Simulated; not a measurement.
# Ti24O48B: geometry relaxation (part 1 of 3)

System: Ti24O48B (defect cell, 73 atoms in the cell).
Method: DFT, PBEsol, PAW, plane waves.

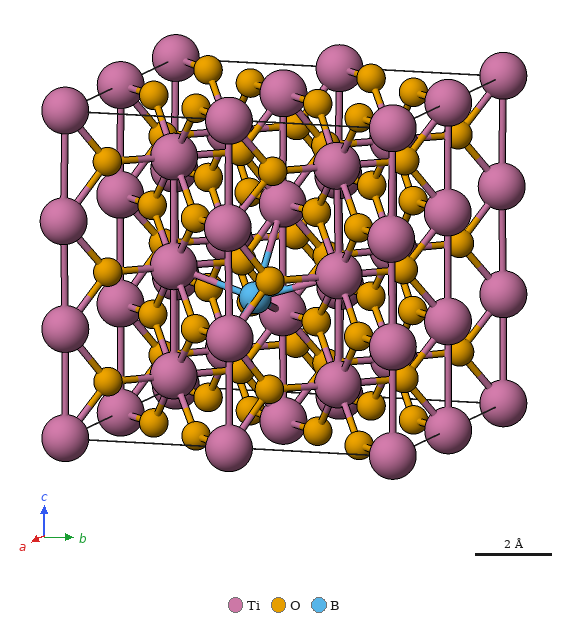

Fig. 1: The input geometry (ball-and-stick view of the cell of the calculation, seen slightly off an axis). An atom can appear more than once, as a periodic image.

**Input file**
```yaml
crystal:
  lattice:
    - [9.182828, 0.000000, 0.000000]
    - [0.000000, 9.182828, 0.000000]
    - [0.000000, 0.000000, 8.816612]
  atoms:
    - { symbol: Ti, position: [0.998486, 0.001724, 0.001518] }
    - { symbol: Ti, position: [0.999280, 0.002092, 0.334700] }
    - { symbol: Ti, position: [0.001947, 0.997821, 0.664054] }
    - { symbol: Ti, position: [0.001146, 0.502447, 0.998120] }
    - { symbol: Ti, position: [0.000930, 0.504384, 0.333206], spin: 0.125 }
    - { symbol: Ti, position: [0.998854, 0.498103, 0.670364] }
    - { symbol: Ti, position: [0.502821, 0.003538, 0.999963] }
    - { symbol: Ti, position: [0.500066, 0.002095, 0.332140] }
    - { symbol: Ti, position: [0.498785, 0.000734, 0.664247] }
    - { symbol: Ti, position: [0.499038, 0.499204, 0.001079] }
    - { symbol: Ti, position: [0.500998, 0.497641, 0.332350], spin: 0.125 }
    - { symbol: Ti, position: [0.500292, 0.497429, 0.663975] }
    - { symbol: Ti, position: [0.253860, 0.249697, 0.167551] }
    - { symbol: Ti, position: [0.250448, 0.248948, 0.501921] }
    - { symbol: Ti, position: [0.248783, 0.250326, 0.832348] }
    - { symbol: Ti, position: [0.252507, 0.752184, 0.166186] }
    - { symbol: Ti, position: [0.250183, 0.750421, 0.497692] }
    - { symbol: Ti, position: [0.248314, 0.749419, 0.832080] }
    - { symbol: Ti, position: [0.750377, 0.248622, 0.166441] }
    - { symbol: Ti, position: [0.752053, 0.249460, 0.499931], spin: 0.125 }
    - { symbol: Ti, position: [0.748082, 0.249271, 0.834019] }
    - { symbol: Ti, position: [0.751803, 0.750418, 0.166408] }
    - { symbol: Ti, position: [0.749205, 0.752585, 0.498427] }
    - { symbol: Ti, position: [0.749103, 0.746737, 0.833017] }
    - { symbol: O, position: [0.151666, 0.151754, 0.998156] }
    - { symbol: O, position: [0.151107, 0.153278, 0.333721] }
    - { symbol: O, position: [0.151718, 0.152336, 0.669689] }
    - { symbol: O, position: [0.151997, 0.649658, 0.999280] }
    - { symbol: O, position: [0.155742, 0.650095, 0.334637] }
    - { symbol: O, position: [0.151601, 0.651457, 0.672509] }
    - { symbol: O, position: [0.652082, 0.154936, 0.000821] }
    - { symbol: O, position: [0.648203, 0.150308, 0.331209] }
    - { symbol: O, position: [0.651820, 0.149984, 0.664678] }
    - { symbol: O, position: [0.651198, 0.655133, 0.002347] }
    - { symbol: O, position: [0.651316, 0.650858, 0.336703], spin: 0.125 }
    - { symbol: O, position: [0.650133, 0.650959, 0.670367] }
    - { symbol: O, position: [0.352691, 0.348973, 0.000768] }
    - { symbol: O, position: [0.348131, 0.350421, 0.332914] }
    - { symbol: O, position: [0.352225, 0.345028, 0.666752] }
    - { symbol: O, position: [0.350358, 0.846288, 0.999109] }
    - { symbol: O, position: [0.347968, 0.842738, 0.332334] }
    - { symbol: O, position: [0.349942, 0.845114, 0.668199] }
    - { symbol: O, position: [0.842909, 0.348624, 0.002473] }
    - { symbol: O, position: [0.847649, 0.348378, 0.330017], spin: 0.125 }
    - { symbol: O, position: [0.848675, 0.348846, 0.667913] }
    - { symbol: O, position: [0.848725, 0.848633, 0.001122] }
    - { symbol: O, position: [0.850450, 0.847550, 0.334070] }
    - { symbol: O, position: [0.846787, 0.846094, 0.664670] }
    - { symbol: O, position: [0.097606, 0.401713, 0.168562] }
    - { symbol: O, position: [0.098984, 0.400461, 0.499722] }
    - { symbol: O, position: [0.094002, 0.402753, 0.832608] }
    - { symbol: O, position: [0.095649, 0.900843, 0.168804] }
    - { symbol: O, position: [0.096583, 0.900745, 0.500355] }
    - { symbol: O, position: [0.097302, 0.896618, 0.831677] }
    - { symbol: O, position: [0.597028, 0.401239, 0.168594] }
    - { symbol: O, position: [0.596119, 0.405201, 0.500521], spin: 0.125 }
    - { symbol: O, position: [0.596663, 0.401393, 0.834256] }
    - { symbol: O, position: [0.595907, 0.900002, 0.167846] }
    - { symbol: O, position: [0.602594, 0.900152, 0.501306] }
    - { symbol: O, position: [0.594228, 0.901730, 0.832383] }
    - { symbol: O, position: [0.400459, 0.098808, 0.164235] }
    - { symbol: O, position: [0.401373, 0.099853, 0.506549] }
    - { symbol: O, position: [0.403867, 0.099744, 0.833569] }
    - { symbol: O, position: [0.404201, 0.600119, 0.167504] }
    - { symbol: O, position: [0.404776, 0.601372, 0.495936] }
    - { symbol: O, position: [0.401087, 0.595652, 0.831590] }
    - { symbol: O, position: [0.902675, 0.099862, 0.163841] }
    - { symbol: O, position: [0.902728, 0.099137, 0.498051] }
    - { symbol: O, position: [0.905536, 0.098936, 0.835928] }
    - { symbol: O, position: [0.903428, 0.592889, 0.167180] }
    - { symbol: O, position: [0.906146, 0.595527, 0.498118], spin: 0.125 }
    - { symbol: O, position: [0.900147, 0.601648, 0.832698] }
    - { symbol: B, position: [0.749616, 0.497675, 0.417211], spin: 0.125 }
  symmetry: { detect: false }
kpoints:
  mp_grid: { grid: [1, 1, 1], shift: [0.25, 0.25, 0.25] }
hamiltonian:
  xc: pbesol
magnetization:
  spin_polarized: true
scf:
  occupations: { method: fermi_dirac, width: 0.01 }
relax:
  f_tol: 0.03
  max_steps: 80
  escape_saddle: false
  adjacent_minimum: "off"
output:
  forces: true
  eigenvalues: true
  populations: true
```

Run on 1 × NVIDIA H100 80GB HBM3, 4 threads of AMD EPYC, 45 GiB of memory available, shared host.

Command:
```bash
dft run in.yaml --threads 4 --pin off --max-ram 42750MiB --runs-dir r --events-out ev --progress --plain --backend cuda --devices 0, --max-vram 37GiB
```

**Output**
```
Pseudopotentials: kind: paw
Functional definition: PBEsol
  exchange = pbesol_x
  correlation = pbesol_c
Crystal: 73 atoms, lattice volume = 743.455 Å³
Basis set: ecut = 420 eV, 14577 PW (Γ), exchange–correlation on 128×128×120 points (8 copies of the dense FFT grid, shifted against one another)
Bands: 363, of which v1, the nominal top of the filled ones, is band 290 counted from 1 (289 counted from 0)
Symmetry: 1 space group operations
k-points: 1
Non-local potential: Ti, projectors of the file, l = 0: 3, l = 1: 2, l = 2: 3, l = 3: 1
Non-local potential: O, projectors of the file, l = 0: 2, l = 1: 2, l = 2: 1
Non-local potential: B, projectors of the file, l = 0: 2, l = 1: 2, l = 2: 1
PAW form: soft (Blöchl's): semilocal exchange-correlation on the pseudo side does not see the compensation charge
PAW frozen core: Ti, regenerated for the run's functional, and the local potential with it (the file was generated under x = pbe(κ = 0.804, μ = 0.2195149727645171), c = pbe(β = 0.06672455060314922))
PAW frozen core: O, regenerated for the run's functional, and the local potential with it (the file was generated under x = pbe(κ = 0.804, μ = 0.2195149727645171), c = pbe(β = 0.06672455060314922))
PAW frozen core: B, regenerated for the run's functional, and the local potential with it (the file was generated under x = pbe(κ = 0.804, μ = 0.2195149727645171), c = pbe(β = 0.06672455060314922))
PAW one-centre angular grid: Ti, 590 points (default); XC on 64 Gauss nodes
PAW one-centre angular grid: O, 110 points (default); XC on 64 Gauss nodes
PAW one-centre angular grid: B, 110 points (default); XC on 64 Gauss nodes
Initial density: superposition of atomic densities (chi_scale 0.1, normalization cell, long waves kept (reshape's long-wave potential 0.12 eV rms))
Starting moments: Σ|m| = 1 μB on 8 of 73 sites
Initial wavefunctions: pseudopotential atomic-orbital guess
Functional: x = pbesol(κ = 0.804, μ = 0.12345679012345678), c = pbesol(β = 0.046)
SCF iter   1: F=—  HF=-86538.744009 eV  |F-HF|=—  |Δ(HF+E_count)|=         —  Δρ=3.04e-2 (↑3.04e-2 ↓2.93e-2)  dr2=2.87e1  dr2_m=5.65e-2  M=0.586 μB ∫|m|=0.732 μB  β_m=0.30  ethr=3.10e-3  ⟨swp⟩=4.0  Hψ=2556  notcnv=0  defer=8
Mixer restart at iter 1: flushing history
preconditioner: auto → Resta (q_TF=auto, 2.617 Å⁻¹)  ε∞=8.6  [insulator: Δε(μ)=0.026 eV  Ē_g=9.733 eV  σ=0.010 eV  W_gap=0.57  n_scr=234 (ndim 8)  ℏωp=26.8 eV  f_vac=0.000  D(μ)=36.14/eV (n_scr^D=332)  ε∞_Penn≈8.6]
spin=Collinear: Resta preconditioning applied to the charge; magnetization (m = ρ↑ − ρ↓) channel mixes plain (no charge-response kernel on spin).
SCF iter   2: F=—  HF=-86536.927964 eV  |F-HF|=—  |Δ(HF+E_count)|=    1.82e0  Δρ=2.09e-2 (↑2.09e-2 ↓2.06e-2)  dr2=1.26e1  dr2_m=3.13e-2  M=0.748 μB ∫|m|=0.827 μB  β_m=0.49  ethr=3.10e-3  ⟨swp⟩=2.0  Hψ=866  notcnv=0  defer=114
SCF iter   3: F=—  HF=-86541.149379 eV  |F-HF|=—  |Δ(HF+E_count)|=    4.22e0  Δρ=1.71e-2 (↑1.71e-2 ↓1.56e-2)  dr2=1.23e1  dr2_m=2.99e-2  M=0.864 μB ∫|m|=1.018 μB  β_m=0.47  ethr=2.18e-3  ⟨swp⟩=2.0  Hψ=957  notcnv=0  defer=117
SCF iter   4: F=—  HF=-86542.016283 eV  |F-HF|=—  |Δ(HF+E_count)|=   8.67e-1  Δρ=8.10e-3 (↑8.10e-3 ↓7.25e-3)  dr2=2.64e0  dr2_m=1.98e-2  M=0.981 μB ∫|m|=1.071 μB  β_m=0.55  ethr=2.12e-3  ⟨swp⟩=2.0  Hψ=1341  notcnv=0  defer=120
SCF iter   5: F=—  HF=-86542.117978 eV  |F-HF|=—  |Δ(HF+E_count)|=   1.02e-1  Δρ=4.57e-3 (↑4.57e-3 ↓3.99e-3)  dr2=5.95e-1  dr2_m=9.18e-3  M=0.997 μB ∫|m|=1.122 μB  β_m=0.59  ethr=4.56e-4  ⟨swp⟩=2.0  Hψ=1349  notcnv=0  defer=119
SCF iter   6: F=—  HF=-86542.074094 eV  |F-HF|=—  |Δ(HF+E_count)|=   4.39e-2  Δρ=1.86e-3 (↑1.85e-3 ↓1.86e-3)  dr2=1.04e-1  dr2_m=1.47e-3  M=1.000 μB ∫|m|=1.184 μB  β_m=0.64  ethr=1.03e-4  ⟨swp⟩=2.5  Hψ=958  notcnv=0  defer=118
SCF iter   7: F=—  HF=-86542.107959 eV  |F-HF|=—  |Δ(HF+E_count)|=         —  Δρ=1.38e-3 (↑1.38e-3 ↓1.26e-3)  dr2=4.64e-2  dr2_m=2.43e-3  M=1.000 μB ∫|m|=1.246 μB  β_m=0.64  ethr=1.80e-5  ⟨swp⟩=2.0  Hψ=1158  notcnv=0  defer=118
SCF iter   8: F=—  HF=-86542.122252 eV  |F-HF|=—  |Δ(HF+E_count)|=   1.43e-2  Δρ=8.13e-4 (↑6.11e-4 ↓8.13e-4)  dr2=1.32e-2  dr2_m=1.27e-3  M=1.000 μB ∫|m|=1.303 μB  β_m=0.72  ethr=8.02e-6  ⟨swp⟩=2.0  Hψ=1046  notcnv=0  defer=118
SCF iter   9: F=—  HF=-86542.126241 eV  |F-HF|=—  |Δ(HF+E_count)|=   3.99e-3  Δρ=6.48e-4 (↑6.48e-4 ↓5.29e-4)  dr2=6.48e-3  dr2_m=1.16e-3  M=1.000 μB ∫|m|=1.341 μB  β_m=0.78  ethr=2.28e-6  ⟨swp⟩=2.0  Hψ=1297  notcnv=0  defer=118
SCF iter  10: F=—  HF=-86542.128042 eV  |F-HF|=—  |Δ(HF+E_count)|=   1.80e-3  Δρ=4.46e-4 (↑4.40e-4 ↓4.46e-4)  dr2=2.75e-3  dr2_m=7.45e-4  M=1.000 μB ∫|m|=1.414 μB  β_m=0.88  ethr=1.12e-6  ⟨swp⟩=2.0  Hψ=1286  notcnv=0  defer=118
SCF iter  11: F=—  HF=-86542.128864 eV  |F-HF|=—  |Δ(HF+E_count)|=   8.22e-4  Δρ=2.91e-4 (↑2.91e-4 ↓2.75e-4)  dr2=1.55e-3  dr2_m=2.23e-4  M=1.000 μB ∫|m|=1.485 μB  β_m=0.84  ethr=4.75e-7  ⟨swp⟩=2.0  Hψ=1297  notcnv=0  defer=118
SCF iter  12: F=—  HF=-86542.129083 eV  |F-HF|=—  |Δ(HF+E_count)|=   2.20e-4  Δρ=1.97e-4 (↑1.85e-4 ↓1.97e-4)  dr2=9.77e-4  dr2_m=5.99e-5  M=1.000 μB ∫|m|=1.550 μB  β_m=0.74  ethr=2.68e-7  ⟨swp⟩=2.0  Hψ=1387  notcnv=0  defer=118
SCF iter  13: F=—  HF=-86542.129017 eV  |F-HF|=—  |Δ(HF+E_count)|=   6.59e-5  Δρ=7.53e-5 (↑5.89e-5 ↓7.53e-5)  dr2=1.27e-4  dr2_m=7.66e-6  M=1.000 μB ∫|m|=1.570 μB  β_m=0.74  ethr=1.69e-7  ⟨swp⟩=2.0  Hψ=1332  notcnv=0  defer=118
SCF iter  14: F=—  HF=-86542.129029 eV  |F-HF|=—  |Δ(HF+E_count)|=   1.15e-5  Δρ=5.50e-5 (↑5.50e-5 ↓3.48e-5)  dr2=5.93e-5  dr2_m=4.03e-6  M=1.000 μB ∫|m|=1.577 μB  β_m=0.70  ethr=2.19e-8  ⟨swp⟩=2.0  Hψ=1303  notcnv=0  defer=118
SCF iter  15: F=—  HF=-86542.129029 eV  |F-HF|=—  |Δ(HF+E_count)|=   2.09e-7  Δρ=2.66e-5 (↑1.79e-5 ↓2.66e-5)  dr2=9.60e-6  dr2_m=1.92e-6  M=1.000 μB ∫|m|=1.580 μB  β_m=0.70  ethr=1.02e-8  ⟨swp⟩=2.0  Hψ=1265  notcnv=0  defer=118
SCF iter  16: F=—  HF=-86542.129031 eV  |F-HF|=—  |Δ(HF+E_count)|=   2.49e-6  Δρ=1.24e-5 (↑1.24e-5 ↓7.08e-6)  dr2=3.41e-6  dr2_m=1.45e-7  M=1.000 μB ∫|m|=1.584 μB  β_m=0.68  ethr=1.66e-9  ⟨swp⟩=2.0  Hψ=1272  notcnv=0  defer=118
SCF iter  17: F=-86542.129031 eV  HF=-86542.129032 eV  |F-HF|=5.85e-7  |Δ(HF+E_count)|=   5.40e-7  Δρ=5.45e-6 (↑5.45e-6 ↓5.41e-6)  dr2=9.31e-7  dr2_m=5.15e-8  M=1.000 μB ∫|m|=1.586 μB  ethr=5.89e-10  ⟨swp⟩=8.0  Hψ=2978  notcnv=0
SCF 1 converged in 17 iterations: F = -86542.129031 eV  dr2 = 9.31e-7
  greatest PAW one-centre occupation: 0.999 electrons in one spin orbital (limit 2), on the Ti atom at site 17 (counted from 0), in its partial waves of l = 0
relax step   1: F+E_penalty+E_count = -86542.12903099 eV  Δ(F+E_penalty+E_count) = +0.000e0 eV  max|allowed force component| = 3.883e0 eV/Å  Δτ_max = 0.0000 Å  (17 SCF iters, dr2 threshold 2.25e-5 eV, accepted)
Initial density: handed on by an earlier stage of this run
Starting moments: Σ|m| = 1 μB on 8 of 73 sites; this step starts from the density that it was given
Initial wavefunctions: those handed on with the density
iter 1 solved again at ethr=3.75e-4 eV; its pass at ethr=3.10e-3 eV (dr2=2.17e0 eV) is discarded
preconditioner: auto → Resta (q_TF=auto, 2.617 Å⁻¹)  ε∞=8.6  [insulator: Δε(μ)=0.026 eV  Ē_g=9.725 eV  σ=0.010 eV  W_gap=0.56  n_scr=234 (ndim 8)  ℏωp=26.8 eV  f_vac=0.014  D(μ)=42.77/eV (n_scr^D=420)  ε∞_Penn≈8.6]
spin=Collinear: Resta preconditioning applied to the charge; magnetization (m = ρ↑ − ρ↓) channel mixes plain (no charge-response kernel on spin).
relax step   2: F+E_penalty+E_count = -86545.37670107 eV  Δ(F+E_penalty+E_count) = -3.248e0 eV  max|allowed force component| = 3.704e0 eV/Å  Δτ_max = 0.1401 Å  (13 SCF iters, dr2 threshold 1.00e-4 eV, accepted)
preconditioner: auto → Kerker (q_TF=auto, 2.617 Å⁻¹)  [metal: Δε(μ)=0.017 eV  Ē_g=9.755 eV  σ=0.010 eV  W_gap=0.40  n_scr=234 (ndim 8)  ℏωp=26.8 eV  f_vac=0.016  D(μ)=69.73/eV (n_scr^D=882)]
spin=Collinear: Kerker preconditioning applied to the charge; magnetization (m = ρ↑ − ρ↓) channel mixes plain (no charge-response kernel on spin).
relax step   3: F+E_penalty+E_count = -86548.11261799 eV  Δ(F+E_penalty+E_count) = -2.736e0 eV  max|allowed force component| = 1.496e0 eV/Å  Δτ_max = 0.1952 Å  (15 SCF iters, dr2 threshold 1.00e-4 eV, accepted)
preconditioner: auto → Resta (q_TF=auto, 2.617 Å⁻¹)  ε∞=8.4  [insulator: Δε(μ)=0.028 eV  Ē_g=9.839 eV  σ=0.010 eV  W_gap=0.60  n_scr=234 (ndim 8)  ℏωp=26.8 eV  f_vac=0.016  D(μ)=32.70/eV (n_scr^D=262)  ε∞_Penn≈8.4]
spin=Collinear: Resta preconditioning applied to the charge; magnetization (m = ρ↑ − ρ↓) channel mixes plain (no charge-response kernel on spin).
relax step   4: F+E_penalty+E_count = -86547.70822171 eV  Δ(F+E_penalty+E_count) = +4.044e-1 eV  max|allowed force component| = 1.725e0 eV/Å  Δτ_max = 0.2000 Å  (11 SCF iters, dr2 threshold 1.00e-4 eV, rejected (line search))
preconditioner: auto → Kerker (q_TF=auto, 2.617 Å⁻¹)  [metal: Δε(μ)=0.021 eV  Ē_g=9.785 eV  σ=0.010 eV  W_gap=0.49  n_scr=234 (ndim 8)  ℏωp=26.8 eV  f_vac=0.016  D(μ)=41.60/eV (n_scr^D=420)]
spin=Collinear: Kerker preconditioning applied to the charge; magnetization (m = ρ↑ − ρ↓) channel mixes plain (no charge-response kernel on spin).
relax step   5: F+E_penalty+E_count = -86548.71162190 eV  Δ(F+E_penalty+E_count) = -5.990e-1 eV  max|allowed force component| = 3.883e-1 eV/Å  Δτ_max = 0.0987 Å  (20 SCF iters, accepted)
preconditioner: auto → Resta (q_TF=auto, 2.617 Å⁻¹)  ε∞=8.5  [insulator: Δε(μ)=0.033 eV  Ē_g=9.805 eV  σ=0.010 eV  W_gap=0.68  n_scr=234 (ndim 8)  ℏωp=26.8 eV  f_vac=0.015  D(μ)=31.66/eV (n_scr^D=254)  ε∞_Penn≈8.5]
spin=Collinear: Resta preconditioning applied to the charge; magnetization (m = ρ↑ − ρ↓) channel mixes plain (no charge-response kernel on spin).
```

Time and hardware: the PBEsol relaxation behind this (73 atoms in its input) took 50 s of wall time on one NVIDIA H100 GPU, with 4 threads of AMD EPYC 7R13. The machine was shared with other jobs. The program was a development build.
